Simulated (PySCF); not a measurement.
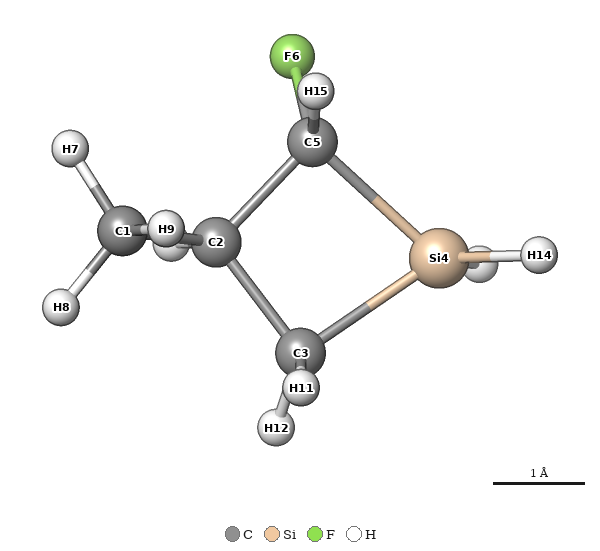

*The structure (ball-and-stick view, seen at a tilt; atoms are numbered from 1 in the order of the input).*

Bond lengths as drawn: C–C 1.52 to 1.55 Å, C–F 1.39 Å, C–H 1.09 Å, C–Si 1.91 to 1.93 Å and H–Si 1.46 Å.

C₄H₉FSi: excited-state calculation

- system: C₄H₉FSi
- method: TDA PBE0/ANO-RCC-VDZP, vertical, gas phase, core orbitals frozen in the response (PySCF 2.14.0)

The geometry comes from this level: GFN2-xTB. It belongs to a series of runs on one base structure; here: PBE0/ANO-RCC-VDZP; 12 states, TDA.

Input:
```
{"job": {"kind": "uv", "xc": "PBE0", "basis": "ANO-RCC-VDZP", "nstates": 12, "ntriplets": 2, "tda": true}, "charge": 0, "multiplicity": 1}
C     -1.833557    -0.287036    -0.150380
C     -0.486675     0.413960    -0.122752
C      0.542900    -0.118878    -1.147561
Si     1.943295    -0.088419     0.153810
C      0.328459     0.204367     1.168409
F      0.287383     1.298753     2.017320
H     -2.482652     0.101374     0.632126
H     -2.321583    -0.131876    -1.110902
H     -1.707069    -1.357775     0.003001
H     -0.632093     1.487938    -0.260822
H      0.278245    -1.120945    -1.482913
H      0.639299     0.502832    -2.034339
H      2.821430     1.074994     0.118540
H      2.655720    -1.332700     0.432760
H     -0.037517    -0.638598     1.761791
```

The first line tells a small driver script what to run in PySCF; the rest is the geometry in Å.

Launch command:
```bash
OMP_NUM_THREADS=1 python <driver script> task.json out
```

Log:
```
coarse grid: 12640 points
cycle   1  E = -546.6302236463  dE =  5.419e-01  |g| = 5.278e-01  |ddm| = 5.065e+00
cycle   2  E = -546.5860989681  dE =  4.412e-02  |g| = 7.208e-01  |ddm| = 1.130e+00
cycle   3  E = -546.6924518890  dE = -1.064e-01  |g| = 6.203e-02  |ddm| = 6.514e-01
cycle   4  E = -546.6929715024  dE = -5.196e-04  |g| = 3.264e-02  |ddm| = 7.165e-02
cycle   5  E = -546.6932075970  dE = -2.361e-04  |g| = 6.089e-03  |ddm| = 3.605e-02
cycle   6  E = -546.6932158954  dE = -8.298e-06  |g| = 2.289e-03  |ddm| = 8.303e-03
final grid: 116712 points
cycle   7  E = -546.6944925630  dE = -3.298e-05  |g| = 8.621e-03  |ddm| = 4.220e-02
cycle   8  E = -546.6944737102  dE =  1.885e-05  |g| = 1.237e-02  |ddm| = 2.165e-02
cycle   9  E = -546.6945116270  dE = -3.792e-05  |g| = 9.437e-04  |ddm| = 1.303e-02
cycle  10  E = -546.6945117817  dE = -1.547e-07  |g| = 3.116e-04  |ddm| = 9.680e-04
cycle  11  E = -546.6945118002  dE = -1.848e-08  |g| = 4.772e-05  |ddm| = 2.934e-04
cycle  12  E = -546.6945118007  dE = -5.173e-10  |g| = 2.086e-05  |ddm| = 6.460e-05
```

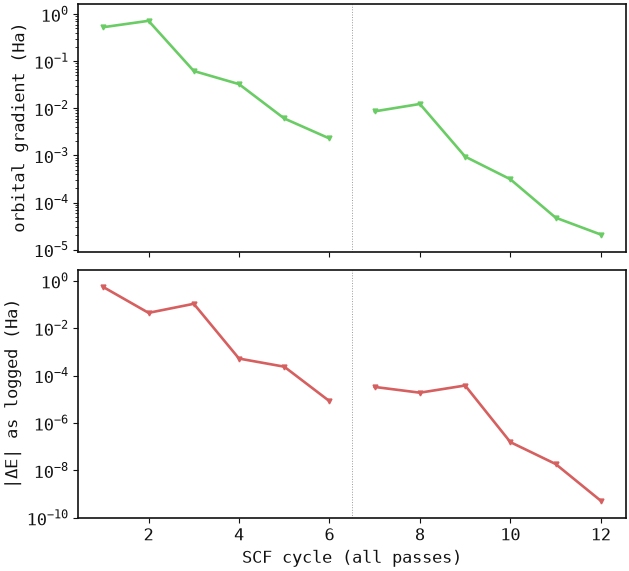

*Convergence of the self-consistent field: orbital gradient and size of the energy change against the SCF cycle. The dotted line marks the change from a coarse to the final integration grid.*

The first 6 cycles use a coarse grid, the final grid takes over at cycle 7, and the field converges after 12 cycles in all.

```
converged SCF energy = -546.6945118007

Static polarisability (au): isotropic 67.963, principal 59.477 63.620 80.794

Singlet excitations
state   eV       nm        f      main configurations
  1   6.5667    188.8   0.03325   H->L 0.87
  2   7.0259    176.5   0.01799   H->L+1 0.81, H-1->L 0.13
  3   7.0891    174.9   0.04071   H-1->L 0.64, H->L+2 0.16, H->L+1 0.13
  4   7.2915    170.0   0.04407   H->L+2 0.72, H-1->L 0.13
  5   7.5133    165.0   0.00629   H-1->L+1 0.90
  6   7.7249    160.5   0.02835   H->L+3 0.83, H-2->L 0.08
  7   7.7886    159.2   0.04451   H-1->L+2 0.65, H-2->L 0.16
  8   7.8554    157.8   0.05449   H-2->L 0.69, H-1->L+2 0.22
  9   8.0952    153.2   0.00555   H->L+4 0.89
 10   8.2431    150.4   0.04727   H-2->L+1 0.62, H-1->L+3 0.31
 11   8.2507    150.3   0.03954   H-1->L+3 0.62, H-2->L+1 0.32
 12   8.3727    148.1   0.00598   H-3->L 0.74, H-2->L+2 0.11

Triplet excitations (Tamm-Dancoff, eV): 5.8312 6.4139
```

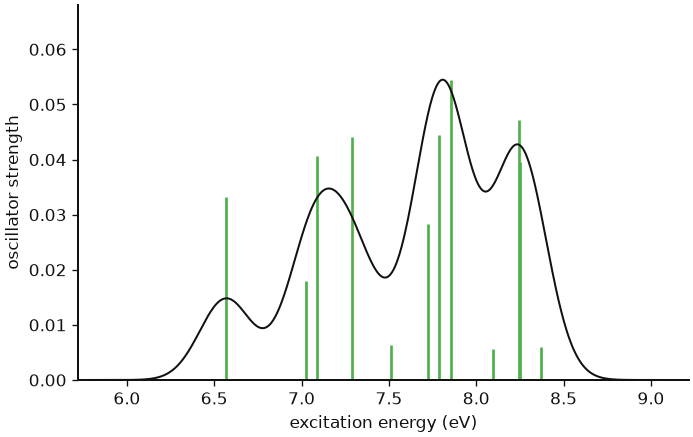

*Computed excitations as sticks (degenerate states added up, dark ones marked on the axis), with a Gaussian envelope of 0.35 eV full width at half maximum, scaled to the tallest.*

Of the 12 states the lowest lies at 6.57 eV (f = 0.033); the strongest line is at 7.86 eV, or 158 nm (f = 0.054).

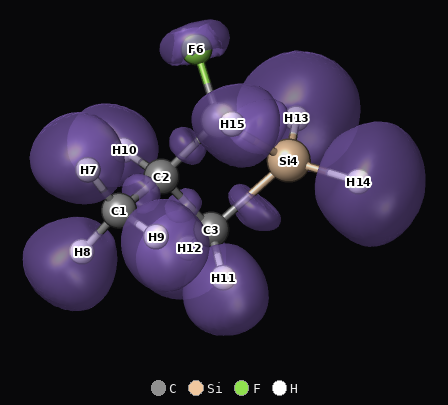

*Isosurface of the ELF at 0.85 (purple), seen at a tilt. Only the valence region is drawn (cores and ρ < 0.01 e/Å³ removed).*



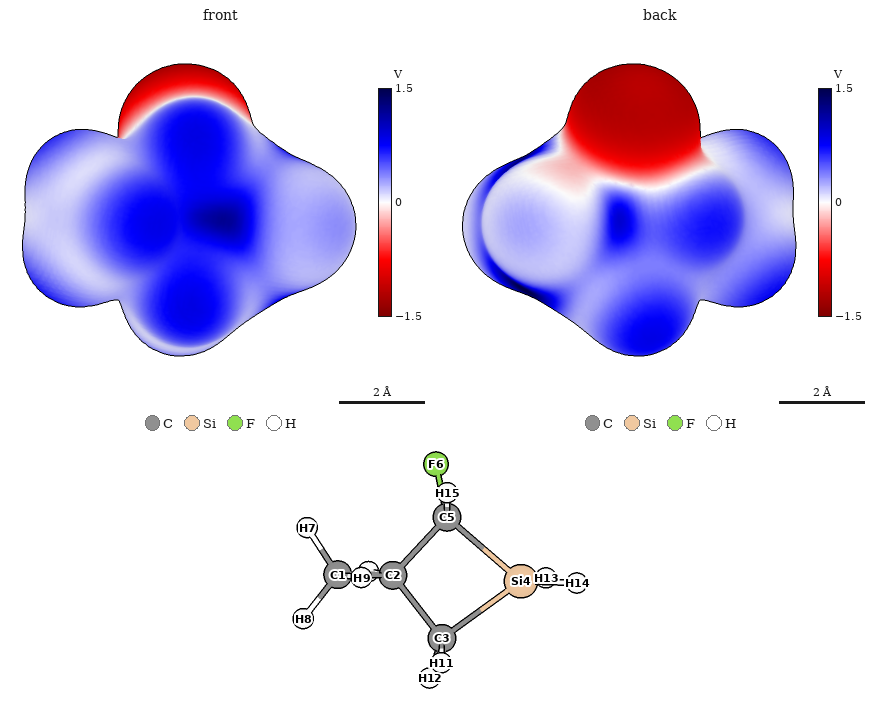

*The molecular electrostatic potential painted on the density surface at 0.002 e/bohr³, seen at a tilt and from behind; red is negative and blue positive. The bare structure is drawn below in the same view.*

Results in brief:

```tsv
quantity	value
outcome	converged
total energy	−546.694512 hartree
HOMO	−7.64 eV
LUMO	0.13 eV
dipole moment	2.08 D
mean polarisability	67.96 a.u.
lowest singlet excitation	6.57 eV
hardware	1 CPU thread, shared host
wall time	37 s
peak memory	0.71 GiB
```

Notes:

Settings noted for this run: PBE0/ANO-RCC-VDZP; 12 states, TDA.

Hardware: one thread of Intel Xeon Platinum 8488C. The machine was shared with other jobs.
